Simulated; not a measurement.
# Geometry relaxation, with input and output: PtS$_{2}$ (part 1 of 2)

System: PtS$_{2}$ (slab, 6 atoms in the cell).
Method: DFT PBE+D3(BJ), scalar-relativistic, plane waves, PAW, no spin polarisation.

The input holds or restrains some coordinates. Forces given for the steps count only the free coordinates.

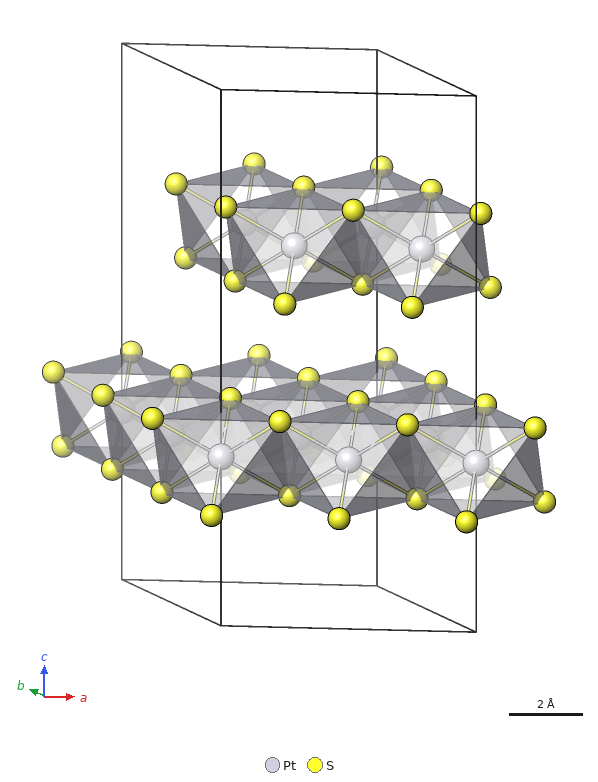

Figure 1. The structure as given in the input (polyhedral view of the 2 × 2 repeat of the cell, with the vacuum cut short, seen slightly off an axis; polyhedra are completed across the faces of the cell). An atom can appear more than once, as a periodic image.

Input file:
```yaml
crystal:
  lattice:
    - [3.541233949, 0.0, 0.0]
    - [-1.7706169745, 3.0667985606, 0.0]
    - [0.0, 0.0, 22.4677878016]
  atoms:
    - { symbol: Pt, position: [0.0, 0.0, 0.2556486457] }
    - { symbol: S, position: [0.3333333333, 0.6666666667, 0.3106189544] }
    - { symbol: S, position: [0.6666666667, 0.3333333333, 0.2002867412] }
    - { symbol: Pt, position: [-0.1666666667, 0.6666666667, 0.5034730677] }
    - { symbol: S, position: [0.1666666667, 1.3333333333, 0.5588344422] }
    - { symbol: S, position: [0.5, 1.0, 0.4484990173] }
basis:
  ecutwfc: 420
kpoints:
  mp_grid: { grid: [9, 9, 1] }
hamiltonian:
  xc: pbe
  dispersion: d3bj
scf:
  occupations: { method: gaussian, width: 0.05 }
output:
  forces: true
  eigenvalues: true
  write_density: true
  write_potential: true
  elf: true
  volumetric_format: npy
relax:
  adjacent_minimum: "off"
  f_tol: 0.003
  max_steps: 20
  constraints: [{ site: 2 }, { sites: [0, 1, 3, 4, 5], fix: xy }]
efield:
  axis: 3
  dipole_correction: true
  ramp_width: 0.04
```

Command:
```bash
dft run input.yaml --threads 4 --pin off --max-ram 12288MiB --backend cpu --events-out ev --progress --plain --runs-dir out
```

Log:
```
Engine: dft, x86_64-unknown-linux-gnu
Pseudopotentials: kind: paw
Pseudopotential: Pt, paw, valence charge 18, recommended cutoff 420 eV (normal), Pt.paw
Pseudopotential: S, paw, valence charge 6, recommended cutoff 420 eV (normal), S.paw
Functional definition: PBE
  parameter kappa = 0.804
  parameter beta = 0.06672455060314922
  exchange = pbe_x(kappa = kappa, mu = beta*pi^2/3)
  correlation = pbe_c(beta = beta)
Crystal: 6 atoms, lattice volume = 244.006 Å³
Basis set: ecut = 420 eV, 4713 PW (Γ), exchange–correlation on 48×48×320 points (8 copies of the dense FFT grid, shifted against one another)
Bands: 36, of which v1, the nominal top of the filled ones, is band 30 counted from 1 (29 counted from 0)
Symmetry: 2 space group operations
k-points: 25 of 81 (time reversal used)
Non-local potential: Pt, projectors of the file, l = 0: 3, l = 1: 2, l = 2: 2, l = 3: 1
Non-local potential: S, projectors of the file, l = 0: 2, l = 1: 2, l = 2: 2
PAW form: soft (Blöchl's): semilocal exchange-correlation on the pseudo side does not see the compensation charge
PAW one-centre angular grid: Pt, 590 points (default); XC on 64 Gauss nodes
PAW one-centre angular grid: S, 110 points (default); XC on 64 Gauss nodes
Initial density: superposition of atomic densities (neutral atoms: chi_scale 0, normalization atom), corrected by the library's trained network
Initial wavefunctions: pseudopotential atomic-orbital guess
Functional: x = pbe(κ = 0.804, μ = 0.2195149727645171), c = pbe(β = 0.06672455060314922)
SCF iter   1: F=—  HF=-28658.373094 eV  |F-HF|=—  |Δ(HF+E_count)|=         —  Δρ=1.98e-3  dr2=2.63e-2  ethr=1.77e-3  p=0.000 e·Å  D=5.81e-6 V/Å  ΔV_dip=-0.00 eV  dr2_dipole=2.01e-9  V_vac-E_F(+/−)=5.38/5.38 eV  ⟨swp⟩=9.5  Hψ=4587  notcnv=0
efield: sawtooth ramp at fractional position 0.8596 (placed from the atoms, in the widest stretch of the axis that holds none; the zero of the levels goes with the place), width 0.0400; the density the first Hamiltonian is built on has a dipole p = 0.000 e·Å; the dipole correction subtracts the counter field D = 5.81e-6 V/Å, which shifts the + side's vacuum level by -0.00 eV against the − side's; the planar-averaged density in the ramp window peaks in size at 1.9e-5 e/Å³
preconditioner: auto → Resta (q_TF=auto, 2.159 Å⁻¹)  ε∞=4.5  [insulator: Δε(μ)=1.159 eV  Ē_g=8.473 eV  σ=0.050 eV  W_gap=1.00  n_scr=44 (ndim 8)  ℏωp=15.8 eV  f_vac=0.508  D(μ)=0.00/eV (n_scr^D=0)  ε∞_Penn≈4.5  vacuum switching on, ρ_ref=5.2e-3 e/Å³]
SCF iter   2: F=—  HF=-28658.373080 eV  |F-HF|=—  |Δ(HF+E_count)|=   1.41e-5  Δρ=1.34e-3  dr2=1.12e-2  ethr=4.38e-5  p=0.000 e·Å  D=6.50e-6 V/Å  ΔV_dip=-0.00 eV  dr2_dipole=8.00e-10  V_vac-E_F(+/−)=5.38/5.38 eV  ⟨swp⟩=2.6  Hψ=1675  notcnv=0  defer=32
SCF iter   3: F=—  HF=-28658.372501 eV  |F-HF|=—  |Δ(HF+E_count)|=   5.79e-4  Δρ=7.24e-4  dr2=2.51e-3  ethr=1.87e-5  p=0.000 e·Å  D=4.64e-6 V/Å  ΔV_dip=-0.00 eV  dr2_dipole=7.11e-10  V_vac-E_F(+/−)=5.33/5.33 eV  ⟨swp⟩=2.0  Hψ=980  notcnv=0  defer=32
SCF iter   4: F=—  HF=-28658.372586 eV  |F-HF|=—  |Δ(HF+E_count)|=   8.52e-5  Δρ=3.05e-4  dr2=5.21e-4  ethr=4.18e-6  p=-0.000 e·Å  D=-4.17e-6 V/Å  ΔV_dip=0.00 eV  dr2_dipole=1.40e-9  V_vac-E_F(+/−)=5.30/5.30 eV  ⟨swp⟩=2.2  Hψ=1255  notcnv=0  defer=32
SCF iter   5: F=—  HF=-28658.372594 eV  |F-HF|=—  |Δ(HF+E_count)|=   7.69e-6  Δρ=1.04e-4  dr2=4.62e-5  ethr=8.68e-7  p=-0.000 e·Å  D=-6.67e-7 V/Å  ΔV_dip=0.00 eV  dr2_dipole=1.90e-10  V_vac-E_F(+/−)=5.28/5.28 eV  ⟨swp⟩=2.2  Hψ=1263  notcnv=0  defer=32
SCF iter   6: F=—  HF=-28658.372608 eV  |F-HF|=—  |Δ(HF+E_count)|=   1.44e-5  Δρ=3.69e-5  dr2=1.07e-5  ethr=7.70e-8  p=-0.000 e·Å  D=-3.23e-6 V/Å  ΔV_dip=0.00 eV  dr2_dipole=1.03e-9  V_vac-E_F(+/−)=5.28/5.28 eV  ⟨swp⟩=2.0  Hψ=1365  notcnv=0  defer=32
SCF iter   7: F=—  HF=-28658.372609 eV  |F-HF|=—  |Δ(HF+E_count)|=   7.21e-7  Δρ=1.53e-5  dr2=1.06e-6  ethr=1.79e-8  p=0.000 e·Å  D=1.47e-6 V/Å  ΔV_dip=-0.00 eV  dr2_dipole=8.00e-10  V_vac-E_F(+/−)=5.27/5.27 eV  ⟨swp⟩=2.0  Hψ=1215  notcnv=0  defer=32
iter 8 did not close the SCF: its close was put off until two iterations running show no level that it waits for move by more than its bar (scf_convergence_deferred on its scf_iter line)
SCF iter   8: F=-28658.372609 eV  HF=-28658.372610 eV  |F-HF|=5.89e-8  |Δ(HF+E_count)|=   5.06e-7  Δρ=3.32e-6  dr2=7.77e-8  ethr=3.75e-10  p=-0.000 e·Å  D=-1.20e-5 V/Å  ΔV_dip=0.00 eV  dr2_dipole=2.37e-8  V_vac-E_F(+/−)=5.27/5.27 eV  ⟨swp⟩=17.6  Hψ=8115  notcnv=0
iter 9 did not close the SCF: its close was put off until two iterations running show no level that it waits for move by more than its bar (scf_convergence_deferred on its scf_iter line)
SCF iter   9: F=-28658.372609 eV  HF=-28658.372610 eV  |F-HF|=1.34e-7  |Δ(HF+E_count)|=   2.68e-8  Δρ=2.89e-6  dr2=1.03e-7  ethr=1.30e-10  p=0.000 e·Å  D=1.45e-5 V/Å  ΔV_dip=-0.00 eV  dr2_dipole=4.27e-8  V_vac-E_F(+/−)=5.27/5.27 eV  ⟨swp⟩=8.5  Hψ=6653  notcnv=0
SCF iter  10: F=-28658.372610 eV  HF=-28658.372610 eV  |F-HF|=1.88e-8  |Δ(HF+E_count)|=   5.56e-9  Δρ=1.24e-6  dr2=1.58e-8  ethr=1.30e-10  p=0.000 e·Å  D=4.99e-6 V/Å  ΔV_dip=-0.00 eV  dr2_dipole=6.00e-9  V_vac-E_F(+/−)=5.27/5.27 eV  ⟨swp⟩=8.0  Hψ=6044  notcnv=0
SCF 1 converged in 10 iterations: F = -28658.372610 eV  dr2 = 1.58e-8
  greatest PAW one-centre occupation: 1.000 electrons in one spin orbital (limit 2), on the Pt atom at site 0 (counted from 0), in its partial waves of l = 0
relax step   1: F+E_penalty+E_count = -28658.37260950 eV  Δ(F+E_penalty+E_count) = +0.000e0 eV  max|allowed force component| = 3.049e-2 eV/Å  Δτ_max = 0.0000 Å  (10 SCF iters, dr2 threshold 2.25e-7 eV, accepted)
Initial density: handed on by an earlier stage of this run
Initial wavefunctions: those handed on with the density
iter 1 solved again at ethr=1.01e-4 eV; its pass at ethr=3.10e-3 eV (dr2=6.06e-2 eV) is discarded
SCF iter   1: F=—  HF=-28658.376350 eV  |F-HF|=—  |Δ(HF+E_count)|=         —  Δρ=1.05e-2  dr2=5.99e-2  ethr=1.01e-4  p=0.000 e·Å  D=5.51e-6 V/Å  ΔV_dip=-0.00 eV  dr2_dipole=1.86e-4  V_vac-E_F(+/−)=5.30/5.30 eV  ⟨swp⟩=2.0  Hψ=3560  notcnv=0  defer=50
efield: sawtooth ramp at fractional position 0.8596 (handed on by an earlier solve), width 0.0400; the density the first Hamiltonian is built on has a dipole p = 0.000 e·Å; the dipole correction subtracts the counter field D = 5.51e-6 V/Å, which shifts the + side's vacuum level by -0.00 eV against the − side's; the planar-averaged density in the ramp window peaks in size at 3.1e-6 e/Å³
preconditioner: auto → Resta (q_TF=auto, 2.159 Å⁻¹)  ε∞=4.5  [insulator: Δε(μ)=1.255 eV  Ē_g=8.479 eV  σ=0.050 eV  W_gap=1.00  n_scr=44 (ndim 8)  ℏωp=15.8 eV  f_vac=0.505  D(μ)=0.00/eV (n_scr^D=0)  ε∞_Penn≈4.5  vacuum switching on, ρ_ref=5.2e-3 e/Å³]
SCF iter   2: F=—  HF=-28658.373039 eV  |F-HF|=—  |Δ(HF+E_count)|=   3.31e-3  Δρ=5.56e-3  dr2=1.68e-2  ethr=9.98e-5  p=0.002 e·Å  D=1.83e-3 V/Å  ΔV_dip=-0.04 eV  dr2_dipole=3.11e-4  V_vac-E_F(+/−)=5.27/5.31 eV  ⟨swp⟩=1.9  Hψ=1092  notcnv=0  defer=50
SCF iter   3: F=—  HF=-28658.376035 eV  |F-HF|=—  |Δ(HF+E_count)|=   3.00e-3  Δρ=1.50e-3  dr2=2.57e-2  ethr=2.80e-5  p=-0.006 e·Å  D=-4.66e-3 V/Å  ΔV_dip=0.10 eV  dr2_dipole=3.23e-3  V_vac-E_F(+/−)=5.38/5.28 eV  ⟨swp⟩=2.0  Hψ=1394  notcnv=0  defer=50
SCF iter   4: F=—  HF=-28658.373480 eV  |F-HF|=—  |Δ(HF+E_count)|=   2.56e-3  Δρ=3.26e-4  dr2=3.95e-4  ethr=2.80e-5  p=0.000 e·Å  D=5.94e-5 V/Å  ΔV_dip=-0.00 eV  dr2_dipole=3.98e-5  V_vac-E_F(+/−)=5.30/5.30 eV  ⟨swp⟩=2.0  Hψ=1026  notcnv=0  defer=50
SCF iter   5: F=—  HF=-28658.373468 eV  |F-HF|=—  |Δ(HF+E_count)|=   1.20e-5  Δρ=1.61e-4  dr2=9.42e-5  ethr=6.59e-7  p=-0.001 e·Å  D=-5.53e-4 V/Å  ΔV_dip=0.01 eV  dr2_dipole=9.65e-6  V_vac-E_F(+/−)=5.31/5.29 eV  ⟨swp⟩=2.1  Hψ=1345  notcnv=0  defer=50
SCF iter   6: F=—  HF=-28658.373424 eV  |F-HF|=—  |Δ(HF+E_count)|=   4.35e-5  Δρ=4.00e-5  dr2=1.31e-5  ethr=1.57e-7  p=-0.000 e·Å  D=-2.00e-4 V/Å  ΔV_dip=0.00 eV  dr2_dipole=1.48e-9  V_vac-E_F(+/−)=5.30/5.30 eV  ⟨swp⟩=2.0  Hψ=1252  notcnv=0  defer=50
SCF iter   7: F=—  HF=-28658.373492 eV  |F-HF|=—  |Δ(HF+E_count)|=   6.77e-5  Δρ=2.66e-5  dr2=5.60e-6  ethr=2.19e-8  p=-0.000 e·Å  D=-2.33e-4 V/Å  ΔV_dip=0.01 eV  dr2_dipole=2.14e-6  V_vac-E_F(+/−)=5.30/5.29 eV  ⟨swp⟩=2.4  Hψ=1260  notcnv=0  defer=50
SCF iter   8: F=—  HF=-28658.373492 eV  |F-HF|=—  |Δ(HF+E_count)|=   1.02e-7  Δρ=8.74e-6  dr2=3.36e-7  ethr=9.34e-9  p=-0.000 e·Å  D=-6.26e-5 V/Å  ΔV_dip=0.00 eV  dr2_dipole=4.35e-9  V_vac-E_F(+/−)=5.30/5.30 eV  ⟨swp⟩=2.2  Hψ=1086  notcnv=0  defer=50
SCF iter   9: F=-28658.373492 eV  HF=-28658.373492 eV  |F-HF|=1.29e-8  |Δ(HF+E_count)|=   1.01e-7  Δρ=2.68e-6  dr2=2.19e-8  ethr=9.68e-11  p=-0.000 e·Å  D=-4.20e-5 V/Å  ΔV_dip=0.00 eV  dr2_dipole=6.02e-11  V_vac-E_F(+/−)=5.30/5.30 eV  ⟨swp⟩=17.2  Hψ=7957  notcnv=0
SCF 2 converged in 9 iterations: F = -28658.373492 eV  dr2 = 2.19e-8
relax step   2: F+E_penalty+E_count = -28658.37349205 eV  Δ(F+E_penalty+E_count) = -8.825e-4 eV  max|allowed force component| = 4.662e-2 eV/Å  Δτ_max = 0.0958 Å  (9 SCF iters, dr2 threshold 5.81e-8 eV, accepted)
SCF iter   1: F=—  HF=-28658.373756 eV  |F-HF|=—  |Δ(HF+E_count)|=         —  Δρ=1.38e-3  dr2=1.05e-3  ethr=1.83e-5  p=-0.000 e·Å  D=-4.19e-5 V/Å  ΔV_dip=0.00 eV  dr2_dipole=8.75e-7  V_vac-E_F(+/−)=5.29/5.29 eV  ⟨swp⟩=2.1  Hψ=1940  notcnv=0  defer=50
efield: sawtooth ramp at fractional position 0.8596 (handed on by an earlier solve), width 0.0400; the density the first Hamiltonian is built on has a dipole p = -0.000 e·Å; the dipole correction subtracts the counter field D = -4.19e-5 V/Å, which shifts the + side's vacuum level by +0.00 eV against the − side's; the planar-averaged density in the ramp window peaks in size at 2.8e-6 e/Å³
preconditioner: auto → Resta (q_TF=auto, 2.159 Å⁻¹)  ε∞=4.5  [insulator: Δε(μ)=1.230 eV  Ē_g=8.463 eV  σ=0.050 eV  W_gap=1.00  n_scr=44 (ndim 8)  ℏωp=15.8 eV  f_vac=0.505  D(μ)=0.00/eV (n_scr^D=0)  ε∞_Penn≈4.5  vacuum switching on, ρ_ref=5.2e-3 e/Å³]
SCF iter   2: F=—  HF=-28658.373669 eV  |F-HF|=—  |Δ(HF+E_count)|=   8.72e-5  Δρ=7.37e-4  dr2=3.05e-4  ethr=1.75e-6  p=-0.000 e·Å  D=-1.64e-4 V/Å  ΔV_dip=0.00 eV  dr2_dipole=3.03e-6  V_vac-E_F(+/−)=5.30/5.29 eV  ⟨swp⟩=2.0  Hψ=1454  notcnv=0  defer=50
SCF iter   3: F=—  HF=-28658.373724 eV  |F-HF|=—  |Δ(HF+E_count)|=   5.49e-5  Δρ=2.07e-4  dr2=6.00e-4  ethr=5.08e-7  p=0.001 e·Å  D=4.52e-4 V/Å  ΔV_dip=-0.01 eV  dr2_dipole=3.22e-5  V_vac-E_F(+/−)=5.28/5.29 eV  ⟨swp⟩=2.2  Hψ=1326  notcnv=0  defer=50
SCF iter   4: F=—  HF=-28658.373668 eV  |F-HF|=—  |Δ(HF+E_count)|=   5.60e-5  Δρ=3.81e-5  dr2=3.36e-6  ethr=5.08e-7  p=0.000 e·Å  D=2.11e-6 V/Å  ΔV_dip=-0.00 eV  dr2_dipole=1.41e-7  V_vac-E_F(+/−)=5.29/5.29 eV  ⟨swp⟩=2.0  Hψ=1036  notcnv=0  defer=50
SCF iter   5: F=—  HF=-28658.373751 eV  |F-HF|=—  |Δ(HF+E_count)|=   8.31e-5  Δρ=2.08e-5  dr2=1.67e-6  ethr=5.61e-9  p=0.000 e·Å  D=5.01e-5 V/Å  ΔV_dip=-0.00 eV  dr2_dipole=8.70e-8  V_vac-E_F(+/−)=5.29/5.29 eV  ⟨swp⟩=2.3  Hψ=1550  notcnv=0  defer=50
SCF iter   6: F=-28658.373751 eV  HF=-28658.373751 eV  |F-HF|=7.65e-8  |Δ(HF+E_count)|=   1.76e-7  Δρ=5.15e-6  dr2=1.34e-7  ethr=2.26e-10  p=0.000 e·Å  D=1.03e-5 V/Å  ΔV_dip=-0.00 eV  dr2_dipole=1.83e-8  V_vac-E_F(+/−)=5.29/5.29 eV  ⟨swp⟩=15.5  Hψ=8069  notcnv=0
SCF 3 converged in 6 iterations: F = -28658.373751 eV  dr2 = 1.34e-7
  greatest PAW one-centre occupation: 1.000 electrons in one spin orbital (limit 2), on the Pt atom at site 3 (counted from 0), in its partial waves of l = 0
relax step   3: F+E_penalty+E_count = -28658.37375094 eV  Δ(F+E_penalty+E_count) = -2.589e-4 eV  max|allowed force component| = 2.809e-3 eV/Å  Δτ_max = 0.0138 Å  (6 SCF iters, dr2 threshold 1.36e-7 eV, accepted)
iter 1 solved again at ethr=2.27e-10 eV; its pass at ethr=3.10e-3 eV (dr2=1.36e-7 eV) is discarded
SCF iter   1: F=—  HF=-28658.373748 eV  |F-HF|=—  |Δ(HF+E_count)|=         —  Δρ=5.08e-6  dr2=1.36e-7  ethr=2.27e-10  p=0.000 e·Å  D=1.03e-5 V/Å  ΔV_dip=-0.00 eV  dr2_dipole=1.79e-8  V_vac-E_F(+/−)=5.29/5.29 eV  ⟨swp⟩=1.0  Hψ=2400  notcnv=0
efield: sawtooth ramp at fractional position 0.8596 (handed on by an earlier solve), width 0.0400; the density the first Hamiltonian is built on has a dipole p = 0.000 e·Å; the dipole correction subtracts the counter field D = 1.03e-5 V/Å, which shifts the + side's vacuum level by -0.00 eV against the − side's; the planar-averaged density in the ramp window peaks in size at 2.8e-6 e/Å³
preconditioner: auto → Resta (q_TF=auto, 2.159 Å⁻¹)  ε∞=4.5  [insulator: Δε(μ)=1.231 eV  Ē_g=8.463 eV  σ=0.050 eV  W_gap=1.00  n_scr=44 (ndim 8)  ℏωp=15.8 eV  f_vac=0.505  D(μ)=0.00/eV (n_scr^D=0)  ε∞_Penn≈4.5  vacuum switching on, ρ_ref=5.2e-3 e/Å³]
SCF iter   2: F=—  HF=-28658.373751 eV  |F-HF|=—  |Δ(HF+E_count)|=   3.41e-6  Δρ=3.46e-6  dr2=8.11e-8  ethr=2.27e-10  p=0.000 e·Å  D=2.79e-5 V/Å  ΔV_dip=-0.00 eV  dr2_dipole=3.26e-8  V_vac-E_F(+/−)=5.29/5.29 eV  ⟨swp⟩=2.0  Hψ=1386  notcnv=0
SCF iter   3: F=—  HF=-28658.373751 eV  |F-HF|=—  |Δ(HF+E_count)|=   1.24e-9  Δρ=2.17e-6  dr2=1.91e-8  ethr=1.35e-10  p=0.000 e·Å  D=1.04e-5 V/Å  ΔV_dip=-0.00 eV  dr2_dipole=5.40e-10  V_vac-E_F(+/−)=5.29/5.29 eV  ⟨swp⟩=2.0  Hψ=965  notcnv=0
SCF iter   4: F=-28658.373751 eV  HF=-28658.373751 eV  |F-HF|=3.82e-10  |Δ(HF+E_count)|=   9.91e-9  Δρ=7.69e-7  dr2=2.28e-9  ethr=1.50e-11  p=0.000 e·Å  D=6.12e-6 V/Å  ΔV_dip=-0.00 eV  dr2_dipole=1.52e-11  V_vac-E_F(+/−)=5.29/5.29 eV  ⟨swp⟩=9.2  Hψ=6010  notcnv=0
SCF 4 converged in 4 iterations: F = -28658.373751 eV  dr2 = 2.28e-9
relax step   4: F+E_penalty+E_count = -28658.37375104 eV  Δ(F+E_penalty+E_count) = -9.932e-8 eV  max|allowed force component| = 2.824e-3 eV/Å  Δτ_max = 0.0000 Å  (4 SCF iters, accepted)
```

Cost: the PBE+D3(BJ) relaxation behind this (6 atoms in its input) took 17 s on 4 threads of Intel Xeon 6975P-C (Granite Rapids), with a peak memory of 0.76 GiB. The host was shared, so the time is rough. The program was a development build.
